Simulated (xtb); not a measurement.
# Run report: Y2Cl6, molecular dynamics (part 1 of 2)

The run: molecular dynamics of Y2Cl6 (Y2(Cl)6). Method and program: GFN2-xTB (xtb 6.7.1).

The geometry was optimised with GFN2-xTB.

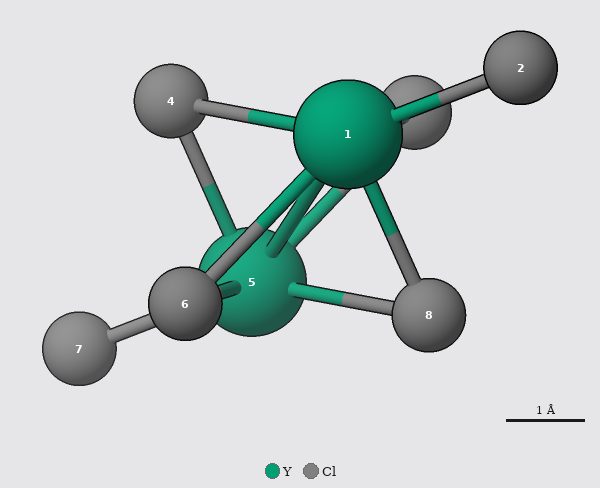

The structure as given in the input (ball-and-stick view, seen at a tilt; atoms are numbered from 1 in the order of the input). Sticks mark near contacts.

## Input file (struc.tmol)
```
$coord
     -3.169675423357      0.797407732808      0.229072600827  y
     -7.179825437903     -0.108130128851      2.915356081505  cl
     -0.169073796370      0.665467054787      4.232438498586  cl
      1.589505335206      3.944482031715     -0.546206439062  cl
      3.169448656222     -0.795404623116     -0.228127737765  y
      0.168317905920     -0.662613568339     -4.231210176605  cl
      7.179296314588      0.101497190154     -2.918455232350  cl
     -1.587993554307     -3.942705689158      0.547170199385  cl
$end
```

## File .CHRG
```
0
```

## File .UHF
```
0
```

## File xcontrol
```
$md
   temp=300
   time=0.2
   step=0.1
   dump=20
   hmass=1
   shake=0
   nvt=false
$end
```

Machine: 1 thread of Intel Xeon @ 2.50GHz (Skylake/Cascade Lake), 189 GiB of memory available, shared host.

Launch command:
```bash
xtb --md --gfn2 -I xcontrol -P 1 -- struc.tmol | tee run.log
```

## Output
```
* xtb version 6.7.1
   ID    Z sym.   atoms
    1   39 y      1, 5
    2   17 cl     2-4, 6-8

           -------------------------------------------------
          |                Calculation Setup                |
           -------------------------------------------------

          program call               : xtb --md --gfn2 -I xcontrol -P 1 -- struc.tmol
          coordinate file            : struc.tmol
          omp threads                :                     1

molecular fragmentation (1/2 indicates fragments):
11111112
# atoms in fragment 1/2:     7     1
 fragment masses (1/2) :      355.08       35.45
CMA distance (Bohr)    :   4.714
constraining FC (au)   :  0.0500

           -------------------------------------------------
          |                 G F N 2 - x T B                 |
           -------------------------------------------------

      * Hamiltonian:
        H0-scaling (s, p, d)           1.850000    2.230000    2.230000
        zeta-weighting                 0.500000
      * Dispersion:
        s8                             2.700000
        a1                             0.520000
        a2                             5.000000
        s9                             5.000000
      * Repulsion:
        kExp                           1.500000    1.000000
        rExp                           1.000000
      * Coulomb:
        alpha                          2.000000
        third order                    shell-resolved
        anisotropic                    true
        a3                             3.000000
        a5                             4.000000
        cn-shift                       1.200000
        cn-exp                         4.000000
        max-rad                        5.000000

          ...................................................
          :                      SETUP                      :
          :.................................................:
          :  # basis functions                  80          :
          :  # atomic orbitals                  72          :
          :  # shells                           24          :
          :  # electrons                        48          :
          :  max. iterations                   250          :
          :  Hamiltonian                  GFN2-xTB          :
          :  restarted?                      false          :
          :  GBSA solvation                  false          :
          :  PC potential                    false          :
          :  electronic temp.          300.0000000     K    :
          :  accuracy                    1.0000000          :
          :  -> integral cutoff          0.2500000E+02      :
          :  -> integral neglect         0.1000000E-07      :
          :  -> SCF convergence          0.1000000E-05 Eh   :
          :  -> wf. convergence          0.1000000E-03 e    :
          :  Broyden damping             0.4000000          :
          :  net charge                          0          :
          :  unpaired electrons                  0          :
          ...................................................

 iter      E             dE          RMSdq      gap      omega  full diag
   1      9.8533417  0.985334E+01  0.573E+01    0.05       0.0  T
   2    -26.1621119 -0.360155E+02  0.306E+01    4.50       1.0  T
   3    -27.2113714 -0.104926E+01  0.223E+01    6.43       1.0  T
   4    -27.7049564 -0.493585E+00  0.197E+01    7.25       1.0  T
   5    -27.9140696 -0.209113E+00  0.165E+01    8.78       1.0  T
   6    -30.1176307 -0.220356E+01  0.856E+00    1.52       1.0  T
   7    -30.0894507  0.281800E-01  0.824E+00    1.77       1.0  T
   8    -10.8434075  0.192460E+02  0.402E+01    0.00       1.0  T
   9    -30.1183612 -0.192750E+02  0.727E+00    1.62       1.0  T
  10    -30.1691598 -0.507986E-01  0.595E+00    1.12       1.0  T
  11    -30.1555418  0.136180E-01  0.491E+00    0.37       1.0  T
  12    -30.1768218 -0.212801E-01  0.475E+00    0.81       1.0  T
  13    -30.1657217  0.111002E-01  0.509E+00    1.18       1.0  T
  14    -30.1642913  0.143031E-02  0.509E+00    1.22       1.0  T
  15    -20.4297301  0.973456E+01  0.286E+01    0.01       1.0  T
  16    -20.5037398 -0.740098E-01  0.285E+01    0.01       1.0  T
  17    -21.0720883 -0.568348E+00  0.275E+01    0.01       1.0  T
  18    -30.1762429 -0.910415E+01  0.356E+00    0.63       1.0  T
  19    -30.1784808 -0.223793E-02  0.272E+00    0.80       1.0  T
  20    -30.1745903  0.389055E-02  0.128E+00    1.11       1.0  T
  21    -30.1599705  0.146198E-01  0.191E+00    1.49       1.0  T
  22    -30.0998304  0.601400E-01  0.342E+00    2.31       1.0  T
  23    -30.1037089 -0.387850E-02  0.342E+00    2.28       1.0  T
  24    -30.1435315 -0.398226E-01  0.241E+00    1.77       1.0  T
  25    -30.1412334  0.229818E-02  0.256E+00    1.82       1.0  T
  26    -30.1419194 -0.686008E-03  0.264E+00    1.81       1.0  T
  27    -30.1446012 -0.268180E-02  0.259E+00    1.76       1.0  T
  28    -30.1437071  0.894102E-03  0.256E+00    1.78       1.0  T
  29    -30.1418291  0.187801E-02  0.262E+00    1.80       1.0  T
  30    -30.1410859  0.743137E-03  0.266E+00    1.81       1.0  T
  31    -30.1453998 -0.431383E-02  0.268E+00    1.74       1.0  T
  32    -30.1438345  0.156522E-02  0.277E+00    1.76       1.0  T
  33    -30.1433170  0.517506E-03  0.278E+00    1.77       1.0  T
  34    -30.1428153  0.501710E-03  0.277E+00    1.78       1.0  T
  35    -30.1443843 -0.156901E-02  0.267E+00    1.75       1.0  T
  36    -30.1449578 -0.573426E-03  0.265E+00    1.74       1.0  T
  37    -30.1410535  0.390427E-02  0.279E+00    1.80       1.0  T
  38    -30.1327883  0.826520E-02  0.305E+00    1.87       1.0  T
  39    -30.1153206  0.174676E-01  0.347E+00    2.00       1.0  T
  40    -30.0896189  0.257017E-01  0.395E+00    2.17       1.0  T
  41    -30.0749485  0.146705E-01  0.418E+00    2.24       1.0  T
  42    -30.0752986 -0.350176E-03  0.420E+00    2.20       1.0  T
  43    -30.0832521 -0.795349E-02  0.406E+00    2.14       1.0  T
  44    -30.0999900 -0.167379E-01  0.360E+00    2.02       1.0  T
  45    -30.1128657 -0.128756E-01  0.328E+00    1.91       1.0  T
  46    -30.1266798 -0.138141E-01  0.291E+00    1.79       1.0  T
  47    -30.1438480 -0.171682E-01  0.234E+00    1.61       1.0  T
  48    -30.1592165 -0.153685E-01  0.172E+00    1.41       1.0  T
  49    -30.1696267 -0.104102E-01  0.115E+00    1.24       1.0  T
  50    -30.1749927 -0.536593E-02  0.736E-01    1.11       1.0  T
  51    -30.1773988 -0.240615E-02  0.469E-01    1.03       1.0  T
  52    -30.1785342 -0.113543E-02  0.292E-01    0.98       1.0  T
  53    -30.1791036 -0.569381E-03  0.161E-01    0.93       1.0  T
  54    -30.1792944 -0.190740E-03  0.851E-02    0.90       1.0  T
  55    -30.1793276 -0.332473E-04  0.627E-02    0.88       1.0  T
  56    -30.1793317 -0.406927E-05  0.538E-02    0.88       1.0  T
  57    -30.1793314  0.302504E-06  0.492E-02    0.87       1.0  T
  58    -30.1793313  0.575832E-07  0.493E-02    0.87       1.0  T
  59    -30.1793330 -0.172586E-05  0.474E-02    0.87       1.0  T
  60    -30.1793334 -0.344768E-06  0.469E-02    0.87       1.0  T
  61    -30.1793338 -0.417674E-06  0.466E-02    0.87       1.0  T
  62    -30.1793344 -0.552861E-06  0.459E-02    0.87       1.0  T
  63    -30.1793347 -0.342608E-06  0.456E-02    0.87       1.0  T
  64    -30.1793351 -0.360282E-06  0.452E-02    0.87       1.0  T
  65    -30.1793374 -0.229760E-05  0.430E-02    0.88       1.0  T
  66    -30.1793402 -0.287375E-05  0.395E-02    0.88       1.0  T
  67    -30.1793479 -0.770509E-05  0.286E-02    0.88       1.2  T
  68    -30.1793542 -0.630495E-05  0.146E-02    0.89       2.4  T
  69    -30.1793561 -0.186591E-05  0.568E-03    0.89       6.2  T
  70    -30.1793564 -0.297681E-06  0.174E-03    0.89      20.4  T
  71    -30.1793564 -0.185208E-07  0.135E-03    0.89      26.2  T
  72    -30.1793564 -0.993293E-08  0.782E-04    0.89      45.2  T
  73    -30.1793564 -0.483615E-08  0.159E-04    0.89     222.2  T

   *** convergence criteria satisfied after 73 iterations ***

         #    Occupation            Energy/Eh            Energy/eV
      -------------------------------------------------------------
         1        2.0000           -1.1363252             -30.9210
       ...           ...                  ...                  ...
        18        2.0000           -0.4588349             -12.4855
        19        2.0000           -0.4585065             -12.4766
        20        2.0000           -0.4545139             -12.3680
        21        2.0000           -0.4543307             -12.3630
        22        2.0000           -0.4539915             -12.3537
        23        2.0000           -0.4539310             -12.3521
        24        2.0000           -0.4537107             -12.3461 (HOMO)
        25                         -0.4210552             -11.4575 (LUMO)
        26                         -0.4203006             -11.4370
        27                         -0.4197588             -11.4222
        28                         -0.4194626             -11.4142
        29                         -0.4189611             -11.4005
       ...                                ...                  ...
        72                          2.0727030              56.4011
      -------------------------------------------------------------
                  HL-Gap            0.0326555 Eh            0.8886 eV
             Fermi-level           -0.4371646 Eh          -11.8959 eV

 SCC (total)                   0 d,  0 h,  0 min,  0.204 sec
 SCC setup                      ...        0 min,  0.000 sec (  0.086%)
 Dispersion                     ...        0 min,  0.000 sec (  0.023%)
 classical contributions        ...        0 min,  0.000 sec (  0.012%)
 integral evaluation            ...        0 min,  0.009 sec (  4.653%)
 iterations                     ...        0 min,  0.175 sec ( 86.091%)
 molecular gradient             ...        0 min,  0.018 sec (  8.951%)
 printout                       ...        0 min,  0.000 sec (  0.172%)

         :::::::::::::::::::::::::::::::::::::::::::::::::::::
         ::                     SUMMARY                     ::
         :::::::::::::::::::::::::::::::::::::::::::::::::::::
         :: total energy             -30.175869637286 Eh    ::
         :: gradient norm              0.000050308780 Eh/a0 ::
         :: HOMO-LUMO gap              0.888601289095 eV    ::
         ::.................................................::
         :: SCC energy               -30.179321734732 Eh    ::
         :: -> isotropic ES            0.066979806580 Eh    ::
         :: -> anisotropic ES          0.002877762102 Eh    ::
         :: -> anisotropic XC         -0.011592286238 Eh    ::
         :: -> dispersion             -0.013541279033 Eh    ::
         :: repulsion energy           0.003452097445 Eh    ::
         :: add. restraining           0.000000000000 Eh    ::
         :: total charge               0.000000001492 e     ::
         :::::::::::::::::::::::::::::::::::::::::::::::::::::

           -------------------------------------------------
          |                Property Printout                |
           -------------------------------------------------

    * Orbital Energies and Occupations
```

The xtb run behind this (8 atoms in its input) took 76 s on one thread of Intel Xeon at 2.5 GHz (Skylake/Cascade Lake). The machine was shared with other jobs, which can slow a run.
